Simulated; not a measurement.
# Mg on Cu(100): the work function

The potential energy of an electron, averaged over planes parallel to the surface, for a clean slab of Cu(100) and one with Mg on its upper face (PBE). Zero is each slab's Fermi level.

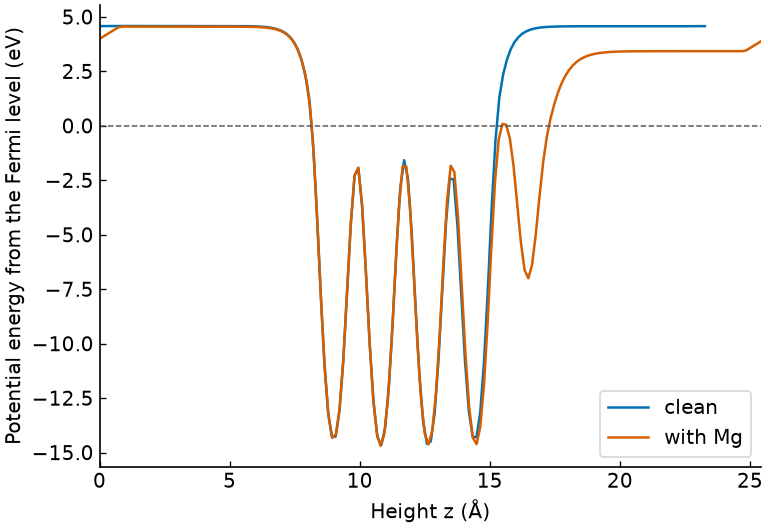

There is one Mg atom to 13.0 Å² of surface. Mg lowers the work function of the covered face from 4.57 to 3.43 eV; the bare lower face of the same slab stays at 4.55 eV. A drop means that the layer carries a dipole with its positive end outwards, of 0.08 e Å for each adsorbate. The slopes at the cell's edges are the counter-step of the dipole correction.

Values given without a source come from calculations.

What the underlying runs cost (PBE, cutoff 420 eV), all on 4 threads of Arm Neoverse V1, shared host:

| run | formula | atoms | k-mesh | wall time |
| --- | --- | --- | --- | --- |
| relaxation of atoms | Cu | 4 | 12×12×1 | 20 s |
| relaxation of atoms and DOS | MgCu8 | 18 | 6×6×1 | 4.2 min |
